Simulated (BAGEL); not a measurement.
# triplet AlCl3: levels of theory compared

We compute a comparison of 5 runs (ROHF/6-31G*, UHF/6-31G*, ROHF/6-311+G**, UHF/6-311+G**, FCI/STO-3G) of triplet AlCl3. 

Program for the calculation: BAGEL 1.2.2.

**1. The structure to begin with**

AlCl3: 4 atoms, total charge 0, spin state triplet. As SMILES of the parent species, `Cl[Al](Cl)Cl`. Geometry: relaxed at PBE0-D4/def2-TZVP. That shape belongs to the parent species and isn't relaxed for this state.

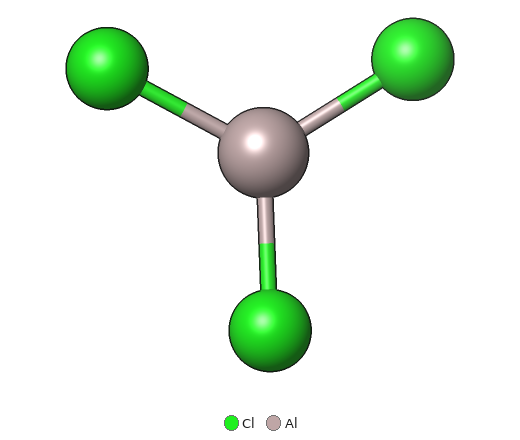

The structure, seen from a chosen angle (chlorine green, aluminium light grey).

**2. The energy at ROHF/6-31G(d) (density fitting with cc-pvqz-jkfit, spherical functions) (run 1)**

The input, job.json:

```json
{ "bagel": [

{
  "title": "molecule",
  "basis": "6-31gs.json",
  "df_basis": "cc-pvqz-jkfit",
  "angstrom": "true",
  "geometry": [
    { "atom": "Cl", "xyz": [   -1.135050,   -0.108440,    1.726210 ] },
    { "atom": "Al", "xyz": [    0.000010,    0.000000,   -0.000020 ] },
    { "atom": "Cl", "xyz": [    1.741960,   -1.104030,   -0.163630 ] },
    { "atom": "Cl", "xyz": [   -0.606920,    1.212480,   -1.562570 ] }
  ]
},
{
  "title": "rohf",
  "nopen": 2
},
{
  "title": "print",
  "file": "orbitals.molden",
  "orbitals": "true"
}

]}
```

The basis set 6-31G* is read from a file made from the Basis Set Exchange's data (not shown).

Command:

```bash
$ BAGEL_NUM_THREADS=1 BAGEL job.json > job.out
```

Output:

```text
* using 1 threads per process

  ===============================================================
  ===============================================================

  *** Geometry ***

  { "atom" : "Cl", "xyz" : [     -2.144934,     -0.204922,      3.262064 ] },
  { "atom" : "Al", "xyz" : [      0.000019,      0.000000,     -0.000038 ] },
  { "atom" : "Cl", "xyz" : [      3.291827,     -2.086314,     -0.309216 ] },
  { "atom" : "Cl", "xyz" : [     -1.146913,      2.291255,     -2.952829 ] },

  Number of auxiliary basis functions:      592

  Since a DF basis is specified, we compute 2- and 3-index integrals:
    o Being stored without compression. Storage requirement is 0.025 GB

  Number of basis functions:       72
  Number of electrons      :       64

    * METHOD: MOLECULE                             0.39

  *** Open-shell HF ***

  === Nuclear Repulsion ===
   297.6239892621

      * DIIS with orbital gradients will be used.

  === ROHF iteration (6-31gs.json) ===
      0      -1620.23632079          0.00917860           0.24
      1      -1620.26635790          0.00327583           0.24
      2      -1620.26954842          0.00142147           0.24
      3      -1620.27029402          0.00039648           0.23
      4      -1620.27047153          0.00009104           0.24
      5      -1620.27048499          0.00003690           0.27
      6      -1620.27049435          0.00001098           0.24
      7      -1620.27049327          0.00000287           0.23
      8      -1620.27049296          0.00000168           0.23
      9      -1620.27049301          0.00000165           0.25
     10      -1620.27049300          0.00000183           0.22
     11      -1620.27049299          0.00000068           0.24
     12      -1620.27049299          0.00000034           0.22
     13      -1620.27049298          0.00000018           0.22
     14      -1620.27049299          0.00000015           0.23
     15      -1620.27049299          0.00000015           0.21
     16      -1620.27049299          0.00000010           0.22
     17      -1620.27049299          0.00000005           0.22
     18      -1620.27049299          0.00000002           0.22
     19      -1620.27049299          0.00000001           0.24
    * SCF iteration converged.

    * S^2 (ROHF) is 2.0000

    * Permanent dipole moment:
           (    0.000079,     0.000055,    -0.000027) a.u.

    * METHOD: ROHF                                 4.85

    * METHOD: PRINT                                0.02

  ===============================================================
```

Wall time 6 s (1 thread of AMD EPYC 7R43 (Zen 3), shared host); peak memory 0.13 GiB.

**3. The energy at UHF/6-31G(d) (density fitting with cc-pvqz-jkfit, spherical functions) (run 2)**

The input, input.json:

```json
{ "bagel" : [

{
  "title" : "molecule",
  "basis" : "6-31gs.json",
  "df_basis" : "cc-pvqz-jkfit",
  "angstrom" : true,
  "geometry" : [
    { "atom" : "Cl", "xyz" : [   -1.135050,   -0.108440,    1.726210 ] },
    { "atom" : "Al", "xyz" : [    0.000010,    0.000000,   -0.000020 ] },
    { "atom" : "Cl", "xyz" : [    1.741960,   -1.104030,   -0.163630 ] },
    { "atom" : "Cl", "xyz" : [   -0.606920,    1.212480,   -1.562570 ] }
  ]
},
{ "title" : "uhf", "nopen" : 2 },
{ "title" : "print", "file" : "orbitals.molden", "orbitals" : true }

]}
```

The basis set 6-31G* is read from a file made from the Basis Set Exchange's data (not shown).

Command:

```bash
$ BAGEL_NUM_THREADS=1 BAGEL input.json > input.out
```

Output:

```text
* using 1 threads per process

  ===============================================================
  ===============================================================

  *** Geometry ***

  { "atom" : "Cl", "xyz" : [     -2.144934,     -0.204922,      3.262064 ] },
  { "atom" : "Al", "xyz" : [      0.000019,      0.000000,     -0.000038 ] },
  { "atom" : "Cl", "xyz" : [      3.291827,     -2.086314,     -0.309216 ] },
  { "atom" : "Cl", "xyz" : [     -1.146913,      2.291255,     -2.952829 ] },

  Number of auxiliary basis functions:      592

  Since a DF basis is specified, we compute 2- and 3-index integrals:
    o Being stored without compression. Storage requirement is 0.025 GB

  Number of basis functions:       72
  Number of electrons      :       64

    * METHOD: MOLECULE                             0.38

  *** Open-shell HF ***

  === Nuclear Repulsion ===
   297.6239892621

      * DIIS with orbital gradients will be used.

  === UHF iteration (6-31gs.json) ===
      0      -1620.23632079          0.00917860           0.23
      1      -1620.27284388          0.00322152           0.22
      2      -1620.27769885          0.00136294           0.21
      3      -1620.27851061          0.00036529           0.22
      4      -1620.27884453          0.00008837           0.23
      5      -1620.27887306          0.00003160           0.26
      6      -1620.27888166          0.00001047           0.21
      7      -1620.27888218          0.00000412           0.22
      8      -1620.27888226          0.00000154           0.21
      9      -1620.27888227          0.00000172           0.21
     10      -1620.27888226          0.00000105           0.21
     11      -1620.27888226          0.00000055           0.22
     12      -1620.27888226          0.00000015           0.22
     13      -1620.27888226          0.00000014           0.21
     14      -1620.27888226          0.00000015           0.22
     15      -1620.27888226          0.00000011           0.20
     16      -1620.27888226          0.00000004           0.20
     17      -1620.27888226          0.00000002           0.21
     18      -1620.27888226          0.00000001           0.22
    * SCF iteration converged.

    * S^2 (UHF) is 2.0335

    * Permanent dipole moment:
           (    0.000075,     0.000058,    -0.000015) a.u.

    * METHOD: UHF                                  4.35

    * METHOD: PRINT                                0.02

  ===============================================================
```

Run time: 5.4 s. Hardware: 1 thread of AMD EPYC 7R43 (Zen 3), shared host; peak memory 0.13 GiB.

Runs 3 to 4 aren't shown in full; the table further down has their settings and results.

**4. A single-point energy at FCI/STO-3G (density fitting with cc-pvqz-jkfit) (run 5)**

The input, input.json:

```json
{ "bagel": [

{
  "title": "molecule",
  "basis": "sto-3g",
  "df_basis": "cc-pvqz-jkfit",
  "angstrom": true,
  "geometry": [
    { "atom": "Cl", "xyz": [   -1.135050,   -0.108440,    1.726210 ] },
    { "atom": "Al", "xyz": [    0.000010,    0.000000,   -0.000020 ] },
    { "atom": "Cl", "xyz": [    1.741960,   -1.104030,   -0.163630 ] },
    { "atom": "Cl", "xyz": [   -0.606920,    1.212480,   -1.562570 ] }
  ]
},
{ "title": "hf" },
{ "title": "fci", "nstate": 1, "ncore": 20, "nspin": 2 }

]}
```

Command:

```bash
$ BAGEL_NUM_THREADS=1 BAGEL input.json > input.out
```

Output:

```text
* using 1 threads per process

  ===============================================================
  ===============================================================

  *** Geometry ***

  { "atom" : "Cl", "xyz" : [     -2.144934,     -0.204922,      3.262064 ] },
  { "atom" : "Al", "xyz" : [      0.000019,      0.000000,     -0.000038 ] },
  { "atom" : "Cl", "xyz" : [      3.291827,     -2.086314,     -0.309216 ] },
  { "atom" : "Cl", "xyz" : [     -1.146913,      2.291255,     -2.952829 ] },

  Number of auxiliary basis functions:      592

  Since a DF basis is specified, we compute 2- and 3-index integrals:
    o Being stored without compression. Storage requirement is 0.006 GB

  Number of basis functions:       36
  Number of electrons      :       64

[... 15 lines left out ...]
    * SCF iteration converged.
[... 1 line left out ...]
    * Permanent dipole moment:
[... 113 lines left out ...]
     * ci vector, state   0, <S^2> = 2.0000
       22222222222aa...     0.9382098000
       2222222222a2...a     0.1412411900
       222222222a22..a.    -0.1412219694
       222222222aa22...    -0.0990079369
       22222a222222...a    -0.0713538063
       2222a2222222..a.    -0.0713047102
       222a2222222a.2..    -0.0644664447
       2222aa2222222...    -0.0608356570

    * METHOD: FCI                                664.61

  ===============================================================
```

Run time: 11 min. Hardware: 1 thread of AMD EPYC 7R43 (Zen 3), shared host; peak memory 5.9 GiB.

**5. All runs side by side**

```csv
run,level,start charge,start multiplicity,number of roots,energy (Eh),dipole moment (D),⟨S²⟩,wall time
1,"ROHF/6-31G* (density fitting with cc-pvqz-jkfit, spherical functions)",–,–,–,-1620.270493,0.00,2.000,6 s
2,"UHF/6-31G* (density fitting with cc-pvqz-jkfit, spherical functions)",–,–,–,-1620.278882,0.00,2.034,5.4 s
3,ROHF/6-311+G** (density fitting with cc-pvqz-jkfit),–,–,–,-1620.376831,0.00,2.000,18 s
4,UHF/6-311+G** (density fitting with cc-pvqz-jkfit),–,–,–,-1620.385659,0.00,2.037,11 s
5,FCI/STO-3G (density fitting with cc-pvqz-jkfit),0,1,1,-1602.751759,–,–,11 min
```

**6. What came out**

| quantity | value |
| --- | --- |
| run 5: total energy | -1602.75176 Eh |

In words: In run 5 the basis is minimal, so dipoles, gaps and forces are rough. All runs together took 12 min, the longest 11 min.
